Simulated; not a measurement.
# 4-layer 1T-PtSSe (AA) in a perpendicular field

Wanted: the out-of-plane response of the 4-layer 1T-PtSSe (AA). A positive field points along +c.

Main program and level: unnamed code; plane-wave DFT, PBE-D3(BJ), built-in PAW (set soft_1); PAW set soft_1.

## Step 1: Set-up

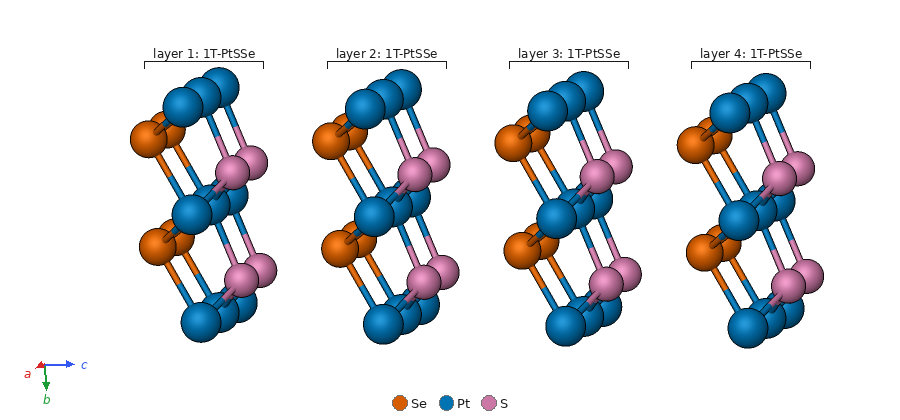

The starting structure, seen from the side, with the c axis across the page (selenium orange, platinum blue, sulfur pink). 2×2×1 cells are drawn. Some periodic images of atoms are drawn too.

The cell holds 12 atoms: 4 Se, 4 Pt and 4 S. Its edges and angles: a = 3.660 Å, b = 3.660 Å, c = 66.240 Å, α = 90.0°, β = 90.0°, γ = 120.0°. Regions: layer 1: 1T-PtSSe, 3 atoms (1 Se, 1 Pt and 1 S); layer 2: 1T-PtSSe, 3 atoms (1 Se, 1 Pt and 1 S); layer 3: 1T-PtSSe, 3 atoms (1 Se, 1 Pt and 1 S); layer 4: 1T-PtSSe, 3 atoms (1 Se, 1 Pt and 1 S). Vacuum lies along c.

## Step 2: Relaxation

The starting cell is a guess, so the in-plane lattice and the atoms are relaxed first, with the slab cut off from its images along the normal.

Contents of input.yaml:

```yaml
crystal:
  lattice:
    - [3.66, 0.0, 0.0]
    - [-1.83, 3.1696529779, 0.0]
    - [0.0, 0.0, 66.2396305878]
  atoms:
    - { symbol: Se, position: [0.6666666667, 0.3333333333, 0.366849872] }
    - { symbol: Pt, position: [0.0, 0.0, 0.3853883277] }
    - { symbol: S, position: [0.3333333333, 0.6666666667, 0.3988912289] }
    - { symbol: Se, position: [0.6666666667, 0.3333333333, 0.4449361717] }
    - { symbol: Pt, position: [0.0, 0.0, 0.4634746274] }
    - { symbol: S, position: [0.3333333333, 0.6666666667, 0.4769775286] }
    - { symbol: Se, position: [0.6666666667, 0.3333333333, 0.5230224714] }
    - { symbol: Pt, position: [0.0, 0.0, 0.5415609271] }
    - { symbol: S, position: [0.3333333333, 0.6666666667, 0.5550638283] }
    - { symbol: Se, position: [0.6666666667, 0.3333333333, 0.6011087711] }
    - { symbol: Pt, position: [0.0, 0.0, 0.6196472268] }
    - { symbol: S, position: [0.3333333333, 0.6666666667, 0.633150128] }
  periodic: [true, true, false]
kpoints:
  mp_grid: { grid: [12, 12, 1] }
hamiltonian:
  xc: pbe
  dispersion: d3bj
  pseudopotentials: { kind: paw, paw: { folder: soft_1 } }
scf:
  occupations: { method: fermi_dirac, width: 0.05 }
  convergence: { dr2_threshold: 1.0e-09 }
relax:
  f_tol: 0.004
  max_steps: 90
  cell: {}
output:
  write_potential: true
  write_density: true
  volumetric_format: npy
```

Run with:

```console
$ dft run input.yaml --threads 4 --pin off --max-ram 12288MiB --backend cpu --events-out ev --progress --plain --runs-dir out
```

Numbers of over 12 decimals in the logs are rounded to 6 here.

What it wrote:

```text
Warning: relax.cell: scf.convergence.dr2_threshold = 1e-9 eV is looser than the 1.57078511681e-10 eV advised for a relaxation that steers and ends on the stress (1e-10 eV for each atom of the cell: 12, times the square of relax.cell.stress_2d_tol = 0.05 N/m over 27.6 Å (the atoms' height at the walk's start and 5 Å past either face), 1.809e-2 GPa, over a crystal's default 0.05). What an SCF threshold leaves in a stress goes as its square root, and in the free energy as the threshold itself, and one threshold admits the most on a small cell: [figures from the program's tests cut] Set scf.convergence.dr2_threshold to 1.57078511681e-10 eV or tighter. [rest of the remark cut]
Engine: dft, x86_64-unknown-linux-gnu
Pseudopotentials: kind: paw
Pseudopotential: Se, paw, valence charge 16, recommended cutoff 420 eV (normal), soft_1/Se.paw
Pseudopotential: Pt, paw, valence charge 18, recommended cutoff 420 eV (normal), soft_1/Pt.paw
Pseudopotential: S, paw, valence charge 6, recommended cutoff 420 eV (normal), soft_1/S.paw
Functional definition: PBE
  parameter kappa = 0.804
  parameter beta = 0.066725
  exchange = pbe_x(kappa = kappa, mu = beta*pi^2/3)
  correlation = pbe_c(beta = beta)
Crystal: 12 atoms, lattice volume = 768.441 Å³
Basis set: ecut = 420 eV, 14861 PW (Γ), exchange–correlation on 50×50×900 points (8 copies of the dense FFT grid, shifted against one another)
Bands: 96, of which v1, the nominal top of the filled ones, is band 80 counted from 1 (79 counted from 0)
Symmetry: 6 space group operations
Space group: P3m1 (ITA 156), of the structure as read, at distance tolerance 9.2e-5 Å
k-points: 19 of 144 (time reversal used)
Non-local potential: Se, projectors of the file, l = 0: 2, l = 1: 2, l = 2: 3, l = 3: 1
Non-local potential: Pt, projectors of the file, l = 0: 3, l = 1: 2, l = 2: 2, l = 3: 1
Non-local potential: S, projectors of the file, l = 0: 2, l = 1: 2, l = 2: 1
PAW form: soft (Blöchl's): semilocal exchange-correlation on the pseudo side does not see the compensation charge
PAW one-centre angular grid: Se, 590 points (default); XC on 64 Gauss nodes
PAW one-centre angular grid: Pt, 590 points (default); XC on 64 Gauss nodes
PAW one-centre angular grid: S, 110 points (default); XC on 64 Gauss nodes
Initial density: superposition of atomic densities (neutral atoms: chi_scale 0, normalization atom)
Initial wavefunctions: pseudopotential atomic-orbital guess
Functional: x = pbe(κ = 0.804, μ = 0.219515), c = pbe(β = 0.066725)
SCF iter   1: F=—  HF=-75594.426645 eV  |F-HF|=—  |Δ(HF+E_count)|=         —  Δρ=4.97e-2  dr2=2.28e1  ethr=3.10e-3  ⟨swp⟩=14.6  Hψ=11577  notcnv=0  defer=26
preconditioner: auto → Resta (q_TF=auto, 2.100 Å⁻¹)  ε∞=2.7  [insulator: Δε(μ)=1.266 eV  Ē_g=9.727 eV  σ=0.050 eV  W_gap=1.00  n_scr=134 (ndim 8)  ℏωp=12.6 eV  f_vac=0.682  D(μ)=0.00/eV (n_scr^D=0)  ε∞_Penn≈2.7  vacuum switching on, ρ_ref=6.9e-3 e/Å³]
SCF iter   2: F=—  HF=-75593.242510 eV  |F-HF|=—  |Δ(HF+E_count)|=    1.18e0  Δρ=3.32e-2  dr2=4.99e2  ethr=3.10e-3  ⟨swp⟩=4.9  Hψ=5380  notcnv=0  defer=142  recentre
preconditioner: auto → LDOS  [metal: Δε(μ)=0.044 eV  Ē_g=9.839 eV  σ=0.050 eV  W_gap=0.21  n_scr=134 (ndim 8)  ℏωp=12.6 eV  f_vac=0.683  D(μ)=5.31/eV (n_scr^D=22)  β→1.0]
SCF iter   3: F=—  HF=-75590.778150 eV  |F-HF|=—  |Δ(HF+E_count)|=    2.46e0  Δρ=2.30e-2  dr2=5.05e0  ethr=3.10e-3  ⟨swp⟩=4.1  Hψ=4380  notcnv=0  defer=132
SCF iter   4: F=—  HF=-75590.681518 eV  |F-HF|=—  |Δ(HF+E_count)|=   9.66e-2  Δρ=1.41e-2  dr2=7.15e0  ethr=3.10e-3  ⟨swp⟩=4.2  Hψ=4270  notcnv=0  defer=133
SCF iter   5: F=—  HF=-75590.004743 eV  |F-HF|=—  |Δ(HF+E_count)|=   6.77e-1  Δρ=4.32e-3  dr2=7.87e-1  ethr=3.10e-3  ⟨swp⟩=3.7  Hψ=3439  notcnv=0  defer=115
SCF iter   6: F=—  HF=-75590.007002 eV  |F-HF|=—  |Δ(HF+E_count)|=   2.26e-3  Δρ=1.74e-3  dr2=7.17e-1  ethr=4.92e-4  ⟨swp⟩=3.5  Hψ=3012  notcnv=0  defer=111
SCF iter   7: F=—  HF=-75589.993266 eV  |F-HF|=—  |Δ(HF+E_count)|=   1.37e-2  Δρ=9.53e-4  dr2=5.43e-1  ethr=4.48e-4  ⟨swp⟩=2.1  Hψ=2186  notcnv=0  defer=123
SCF iter   8: F=—  HF=-75589.985743 eV  |F-HF|=—  |Δ(HF+E_count)|=   7.52e-3  Δρ=7.98e-4  dr2=4.58e-1  ethr=3.39e-4  ⟨swp⟩=1.3  Hψ=1830  notcnv=0  defer=123
SCF iter   9: F=—  HF=-75589.973980 eV  |F-HF|=—  |Δ(HF+E_count)|=   1.18e-2  Δρ=6.57e-4  dr2=3.46e-1  ethr=2.86e-4  ⟨swp⟩=1.3  Hψ=1928  notcnv=0  defer=123
SCF iter  10: F=—  HF=-75589.953548 eV  |F-HF|=—  |Δ(HF+E_count)|=   2.04e-2  Δρ=6.92e-4  dr2=4.59e-2  ethr=2.16e-4  ⟨swp⟩=3.1  Hψ=2550  notcnv=0  defer=124
SCF iter  11: F=—  HF=-75589.957520 eV  |F-HF|=—  |Δ(HF+E_count)|=   3.97e-3  Δρ=1.03e-3  dr2=6.82e-1  ethr=2.87e-5  ⟨swp⟩=2.6  Hψ=2503  notcnv=0  defer=127  recentre
SCF iter  12: F=—  HF=-75589.955638 eV  |F-HF|=—  |Δ(HF+E_count)|=   1.88e-3  Δρ=3.70e-4  dr2=1.20e-1  ethr=2.87e-5  ⟨swp⟩=2.2  Hψ=2203  notcnv=0  defer=115
SCF iter  13: F=—  HF=-75589.951196 eV  |F-HF|=—  |Δ(HF+E_count)|=   4.44e-3  Δρ=1.71e-4  dr2=6.42e-3  ethr=2.87e-5  ⟨swp⟩=2.1  Hψ=1954  notcnv=0  defer=107
SCF iter  14: F=—  HF=-75589.951164 eV  |F-HF|=—  |Δ(HF+E_count)|=   3.19e-5  Δρ=1.17e-4  dr2=6.59e-3  ethr=4.02e-6  ⟨swp⟩=1.7  Hψ=2286  notcnv=0  defer=106
SCF iter  15: F=—  HF=-75589.951131 eV  |F-HF|=—  |Δ(HF+E_count)|=   3.34e-5  Δρ=8.91e-5  dr2=4.75e-3  ethr=4.02e-6  ⟨swp⟩=1.1  Hψ=1716  notcnv=0  defer=106
SCF iter  16: F=—  HF=-75589.951039 eV  |F-HF|=—  |Δ(HF+E_count)|=   9.20e-5  Δρ=2.74e-5  dr2=3.98e-4  ethr=2.97e-6  ⟨swp⟩=1.1  Hψ=1749  notcnv=0  defer=106
SCF iter  17: F=—  HF=-75589.951044 eV  |F-HF|=—  |Δ(HF+E_count)|=   4.84e-6  Δρ=1.07e-5  dr2=1.03e-5  ethr=2.49e-7  ⟨swp⟩=2.1  Hψ=2159  notcnv=0  defer=106
SCF iter  18: F=—  HF=-75589.951230 eV  |F-HF|=—  |Δ(HF+E_count)|=   1.87e-4  Δρ=7.04e-6  dr2=1.49e-5  ethr=6.43e-9  ⟨swp⟩=2.9  Hψ=3127  notcnv=0  defer=106
SCF iter  19: F=—  HF=-75589.951230 eV  |F-HF|=—  |Δ(HF+E_count)|=   2.18e-7  Δρ=3.47e-6  dr2=2.83e-6  ethr=6.43e-9  ⟨swp⟩=1.6  Hψ=1828  notcnv=0  defer=106
SCF iter  20: F=—  HF=-75589.951230 eV  |F-HF|=—  |Δ(HF+E_count)|=   2.93e-8  Δρ=1.58e-6  dr2=9.43e-7  ethr=1.77e-9  ⟨swp⟩=1.8  Hψ=2248  notcnv=0  defer=106
SCF iter  21: F=—  HF=-75589.951230 eV  |F-HF|=—  |Δ(HF+E_count)|=   2.04e-8  Δρ=5.46e-7  dr2=2.79e-8  ethr=5.89e-10  ⟨swp⟩=1.5  Hψ=1984  notcnv=0  defer=106
SCF iter  22: F=—  HF=-75589.951230 eV  |F-HF|=—  |Δ(HF+E_count)|=   6.85e-9  Δρ=2.85e-7  dr2=2.88e-9  ethr=1.74e-11  ⟨swp⟩=2.9  Hψ=3454  notcnv=0  defer=106
SCF iter  23: F=-75589.951230 eV  HF=-75589.951230 eV  |F-HF|=2.69e-9  |Δ(HF+E_count)|=   1.28e-9  Δρ=1.03e-7  dr2=3.15e-10  ethr=1.00e-12  ⟨swp⟩=12.9  Hψ=14711  notcnv=0
[...]
relax step   8: F+E_penalty+E_count = -75592.54355243 eV  Δ(F+E_penalty+E_count) = -4.879e-4 eV  max|allowed force component| = 4.802e-3 eV/Å  Δτ_max = 0.0101 Å  P = +0.041 N/m  Ω = 769.766 Å³  energy of the carried Pulay correction = -1.374e-4 eV  fix = [c, alpha, beta]  reactions: c +0.000 N/m  (9 SCF iters, accepted)
[...]
relax step   9: F+E_penalty+E_count = -75592.54355875 eV  Δ(F+E_penalty+E_count) = -6.325e-6 eV  max|allowed force component| = 3.583e-4 eV/Å  Δτ_max = 0.0019 Å  P = +0.001 N/m  Ω = 769.790 Å³  energy of the carried Pulay correction = -1.398e-4 eV  fix = [c, alpha, beta]  reactions: c +0.000 N/m  (8 SCF iters, accepted)
Initial wavefunctions: pseudopotential atomic-orbital guess (no wavefunctions were taken with the density)
iter 1 solved again at ethr=5.72e-7 eV; its pass at ethr=3.10e-3 eV (dr2=9.15e-4 eV) is discarded
SCF iter   1: F=—  HF=-75592.539823 eV  |F-HF|=—  |Δ(HF+E_count)|=         —  Δρ=7.04e-5  dr2=9.21e-7  ethr=5.72e-7  ⟨swp⟩=5.8  Hψ=20054  notcnv=0
eigensolver tolerance schedule: the retry pair's looser diagonalisation over-reported the residual by 991.94 of it (diagonalisation noise at 0.22 of the residual, at the tolerance the schedule requests for it); recorded, not acted on — ethr = c·dr2/N_el stays at c = 1.0e-1
preconditioner: auto → LDOS  [insulator: Δε(μ)=0.122 eV  Ē_g=9.225 eV  σ=0.050 eV  W_gap=0.54  n_scr=134 (ndim 8)  ℏωp=12.6 eV  f_vac=0.697  D(μ)=1.79/eV (n_scr^D=12)  ε∞_Penn≈2.9  β→1.0]
SCF iter   2: F=—  HF=-75592.543673 eV  |F-HF|=—  |Δ(HF+E_count)|=   3.85e-3  Δρ=3.06e-6  dr2=2.78e-7  ethr=5.76e-10  ⟨swp⟩=5.5  Hψ=7288  notcnv=0  defer=7
SCF iter   3: F=—  HF=-75592.543670 eV  |F-HF|=—  |Δ(HF+E_count)|=   3.49e-6  Δρ=2.40e-6  dr2=2.59e-7  ethr=1.74e-10  ⟨swp⟩=3.1  Hψ=3300  notcnv=0  defer=8
SCF iter   4: F=—  HF=-75592.543672 eV  |F-HF|=—  |Δ(HF+E_count)|=   1.88e-6  Δρ=1.22e-6  dr2=3.10e-8  ethr=1.62e-10  ⟨swp⟩=2.2  Hψ=2277  notcnv=0  defer=8
SCF iter   5: F=—  HF=-75592.543673 eV  |F-HF|=—  |Δ(HF+E_count)|=   1.18e-6  Δρ=3.25e-7  dr2=1.59e-9  ethr=1.94e-11  ⟨swp⟩=3.0  Hψ=2938  notcnv=0  defer=8
iter 6 met the thresholds in force, and the SCF goes on: an eigenvalue changes by 3.40 meV, over its tolerance of 1.16 meV (output.eigenvalues, Limitations)
SCF iter   6: F=-75592.543673 eV  HF=-75592.543673 eV  |F-HF|=8.09e-8  |Δ(HF+E_count)|=   3.39e-7  Δρ=1.15e-7  dr2=3.54e-10  ethr=1.00e-12  ⟨swp⟩=23.6  Hψ=16677  notcnv=0
SCF iter   7: F=-75592.543673 eV  HF=-75592.543673 eV  |F-HF|=4.40e-8  |Δ(HF+E_count)|=   3.61e-8  Δρ=4.23e-8  dr2=4.54e-11  ethr=1.00e-12  ⟨swp⟩=9.4  Hψ=11475  notcnv=0
SCF 10 converged in 7 iterations: F = -75592.543673 eV  dr2 = 4.54e-11
relax step  10: F+E_penalty+E_count = -75592.54367341 eV  Δ(F+E_penalty+E_count) = -1.147e-4 eV  max|allowed force component| = 3.499e-4 eV/Å  Δτ_max = 0.0000 Å  P = -0.020 N/m  Ω = 769.790 Å³  fix = [c, alpha, beta]  reactions: c -0.000 N/m  stress off target by 1.96e-2 N/m on what of the cell is left free  SCF on the basis re-selected at this cell (its energy is not comparable with the rows above)  (7 SCF iters)
basis re-selected at this cell: Δ(F+E_penalty+E_count) = -1.147e-4 eV, ΔP = -0.021 N/m vs the last step (what re-selecting the basis moved, of the pressure what is left beyond the Pulay correction that the steps carried, after the strain that the cell walked since its last selection, with what the two solves' SCF thresholds leave and, on support functions, any second-order correction that the steps lacked; it is no m [...]
WARN: The output density's exchange-correlation potential varies sharply where the density is thin. Do not read a vacuum level from v_tot or v_xc, or from such a field of the output density. On a cell that repeats whose density bears no net charge and no dipole along the vacuum's axis use v_es (v_loc + v_h of the components); under efield.dipole_correction with no amplitude use v_es + v_field, which holds any externa [...]
SCF converged after 7 iterations
an eigenvalue changed by more than its tolerance at an iteration that met the thresholds in force, so the SCF went on 1 time: the last check found none over its tolerance
Free energy (F): -75592.543673 eV
Harris-Foulkes:  -75592.543673 eV  (|F-HF|=4.40e-8)
Internal energy: -75592.526929 eV  (E = F + TS)
E sigma→0 (E₀):  -75592.535301 eV
Entropy (-TS):   -0.016745 eV (-1.395 meV/atom)
Fermi energy:    -4.979796 eV
--- Per-component energies (eV) ---
  E_band       = -5349.383818
  E_kinetic    = 3247.536161
  E_local      = -2075030.588761  (includes V_loc(G=0)·N_el)
  E_nonlocal   = -464.429226
  E_hartree    = 1035369.586425
  E_xc         = -1625.335660
  E_vxc        = -1778.244086  (∫ρ·V_xc dr)
  E_paw        = -48889.774971  (= ΣΔE_a)
  E_vpaw       = -2062.833428  (= ΣTr[D̂ρ^β])
  E_aug_tail   = 0.003088  (compensation charges beyond the density's cutoff)
  E_ewald      = 1011805.537808
  E_disp       = -5.061794  (pairwise vdW)
  E_smearing   = -0.016745  (= −TS)
  E_closure    = 0.000000  (closes the sum)
  Σ components = -75592.543673   (vs F -75592.543673, Δ=0.00e0)
--- Forces (eV/Å), atoms counted from 1 ---
  atom   1  Se     0.00000000     0.00000000    -0.00006343
  atom   2  Pt     0.00000000    -0.00000000    -0.00029260
  atom   3  S     -0.00000000     0.00000000    -0.00013135
  atom   4  Se    -0.00000000     0.00000000    -0.00001291
  atom   5  Pt     0.00000000     0.00000000    -0.00035008
  atom   6  S     -0.00000000     0.00000000    -0.00005527
  atom   7  Se    -0.00000000     0.00000000     0.00024341
  atom   8  Pt    -0.00000000     0.00000000    -0.00000701
  atom   9  S      0.00000000    -0.00000000     0.00015413
  atom  10  Se     0.00000000     0.00000000     0.00019750
  atom  11  Pt     0.00000000     0.00000000     0.00005444
  atom  12  S      0.00000000    -0.00000000     0.00026086
  max |Σ_I F_I| component: 2.32e-6 eV/Å
--- 2D stress c σ (N/m, compression-positive) ---
       -0.019618      -0.000000       0.000000
       -0.000000      -0.019618      -0.000000
        0.000000      -0.000000      -0.000000
  P = ½ c Tr σ = -0.0196 N/m
--- Band table (eV; the first three rows and the last of 19) ---
  k-point 0: bands = [... 76 lower, -5.9842, -5.9842, -5.5473, -4.8252, -3.7336, -3.7336, -3.3561, -3.3561, ... 12 higher]
  k-point 1: bands = [... 76 lower, -5.9049, -5.6864, -5.2901, -4.9333, -3.9754, -3.8764, -3.6933, -3.4665, ... 12 higher]
  k-point 2: bands = [... 76 lower, -5.9734, -5.7957, -5.4731, -5.0921, -4.3875, -4.1222, -4.0432, -3.8078, ... 12 higher]
  k-point 18: bands = [... 76 lower, -7.0756, -6.9094, -6.7777, -6.4115, -5.0552, -4.6122, -4.4181, -4.0619, ... 12 higher]
  the weakly bound empty levels are not read free of the cell's end (no_gap_told)
--- Relaxed structure (9 steps of the walk, 9 accepted, 1 SCFs on fresh bases) ---
  F+E_penalty+E_count = -75592.54367341 eV   max|allowed force component| = 3.499e-4 eV/Å   (the final SCF, on the basis selected at the relaxed cell)
  cell:  # Å, volume = 769.7896 Å³
    - [3.663210, 1.1877669266271687e-19, 0]
    - [-1.831605, 3.172433, 0]
    - [0, 0, 66.2396305878]
  atoms:
    - { symbol: Se, position: [0.666667, 0.333333, 0.373373] }
    - { symbol: Pt, position: [2.4828659584597753e-17, 0, 0.393692] }
    - { symbol: S, position: [0.333333, 0.666667, 0.411502] }
    - { symbol: Se, position: [0.666667, 0.333333, 0.445786] }
    - { symbol: Pt, position: [6.712592830073914e-18, 0, 0.465720] }
    - { symbol: S, position: [0.333333, 0.666667, 0.483651] }
    - { symbol: Se, position: [0.666667, 0.333333, 0.517556] }
    - { symbol: Pt, position: [-1.2301119348856758e-17, 0, 0.537447] }
    - { symbol: S, position: [0.333333, 0.666667, 0.555364] }
    - { symbol: Se, position: [0.666667, 0.333333, 0.589477] }
    - { symbol: Pt, position: [-3.143524483631104e-17, 0, 0.609133] }
    - { symbol: S, position: [0.333333, 0.666667, 0.627368] }
```

It took 4.5 min on 4 threads of Intel Xeon Platinum 8559C (Emerald Rapids), shared host; peak memory 2.4 GiB; 18 min of CPU time.

Relaxation path:

```
step  energy less that of the first step (eV)  largest force component (eV/Å)  volume (Å³)
   1                                   0.0000                          3.5637       768.44
   2                                  -2.3677                          0.6812       776.83
   3                                  -2.4959                          0.2915       774.82
   4                                  -2.5645                          0.0800       761.76
   5                                  -2.5879                          0.1110       766.30
   6                                  -2.5894                          0.0902       770.62
   7                                  -2.5918                          0.0569       770.16
   8                                  -2.5923                          0.0048       769.77
   9                                  -2.5923                          0.0004       769.79
 10*                                  -2.5924                          0.0003       769.79
```

Relaxation steps marked * repeat the geometry before them on a plane-wave basis chosen anew for their cell, so energy and pressure can jump there.

The run keeps the 6 symmetry operations that it works with, so distortions that break them were not tested.

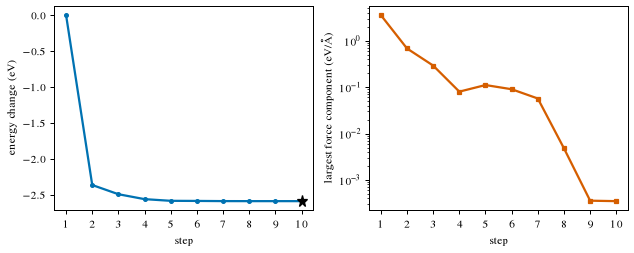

Energy and largest force along the relaxation. Stars mark steps on a basis chosen anew.

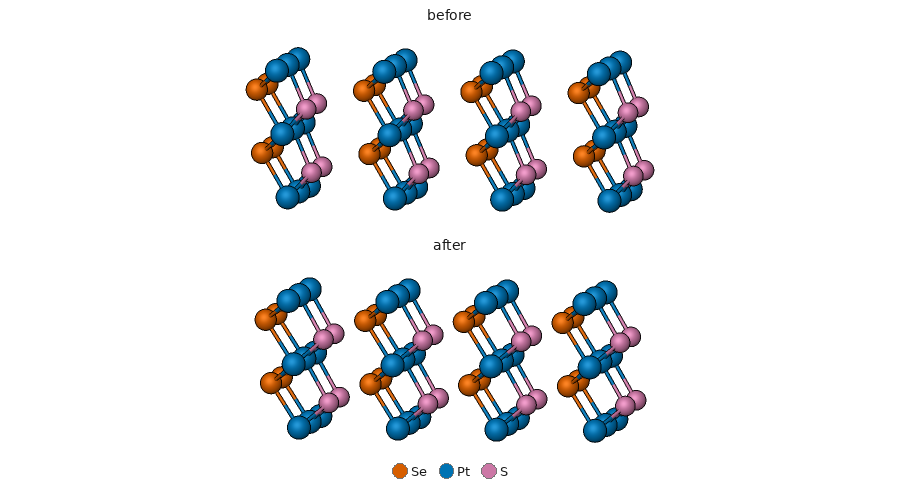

The structure before and after the relaxation, drawn at the same scale.

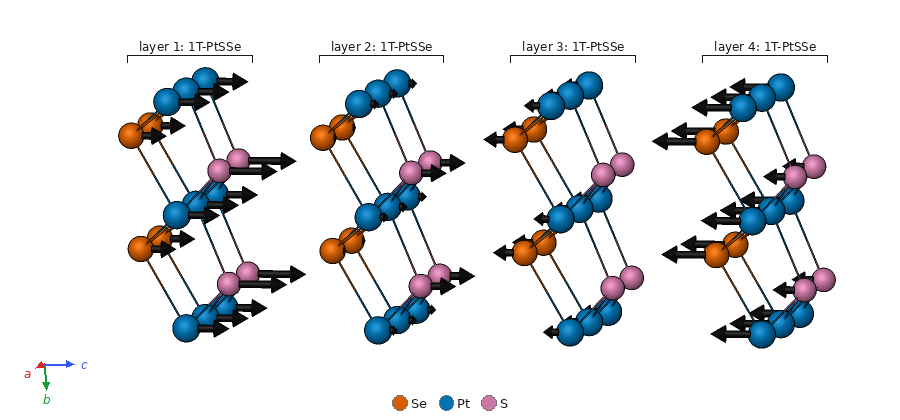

Displacements in the relaxation, exaggerated, measured against the changing cell; the longest in the cell stands for 0.84 Å. 2×2×1 cells are drawn. Some periodic images of atoms are drawn too.

| cell as run | before | after | change |
| --- | --- | --- | --- |
| a (Å) | 3.660 | 3.663 | +0.1 % |
| b (Å) | 3.660 | 3.663 | +0.1 % |

The atoms that moved most (Å, along periodic axes as changes of fractional coordinates times the final cell, across vacuum about the mean position):

```
atom     dx     dy      dz  length
  S3  0.000  0.000   0.835   0.835
Se10  0.000  0.000  -0.770   0.770
Pt11  0.000  0.000  -0.696   0.696
 Pt2  0.000  0.000   0.550   0.550
  S6  0.000  0.000   0.442   0.442
 Se1  0.000  0.000   0.432   0.432
 S12  0.000  0.000  -0.383   0.383
 Se7  0.000  0.000  -0.362   0.362
```

The relaxed structure:

```cif
data_structure
_symmetry_space_group_name_H-M 'P 1'
_symmetry_Int_Tables_number 1
_cell_length_a 3.6632
_cell_length_b 3.6632
_cell_length_c 66.2396
_cell_angle_alpha 90.000
_cell_angle_beta 90.000
_cell_angle_gamma 120.000
_cell_volume 769.79
loop_
_atom_site_label
_atom_site_type_symbol
_atom_site_fract_x
_atom_site_fract_y
_atom_site_fract_z
_atom_site_occupancy
Se1 Se 0.66667 0.33333 0.37337 1
Pt2 Pt 0.00000 0.00000 0.39369 1
S3 S 0.33333 0.66667 0.41150 1
Se4 Se 0.66667 0.33333 0.44579 1
Pt5 Pt 0.00000 0.00000 0.46572 1
S6 S 0.33333 0.66667 0.48365 1
Se7 Se 0.66667 0.33333 0.51756 1
Pt8 Pt 0.00000 0.00000 0.53745 1
S9 S 0.33333 0.66667 0.55536 1
Se10 Se 0.66667 0.33333 0.58948 1
Pt11 Pt 0.00000 0.00000 0.60913 1
S12 S 0.33333 0.66667 0.62737 1
```

This step gave:

| Quantity | Value |
| --- | --- |
| energy at zero smearing | -75592.5353 eV |

The lattice constant a goes from 3.660 to 3.663 Å.

(Continued in part 2 of 2.)

[Logs are printed without paths, hosts, clocks, repeated set-up lines and the standing remarks that a program may print on its own settings, such as how far it seeks lower states.]

[Hosts, paths, dates, database ids (printed as entryN), source tags and the programs' standing remarks are cut or masked in the printed files.]

[Maps of the electrostatic potential energy from the program leave out the sawtooth potential of an applied field or a dipole correction, so their vacuum need not be flat; planar profiles and work functions include it.]
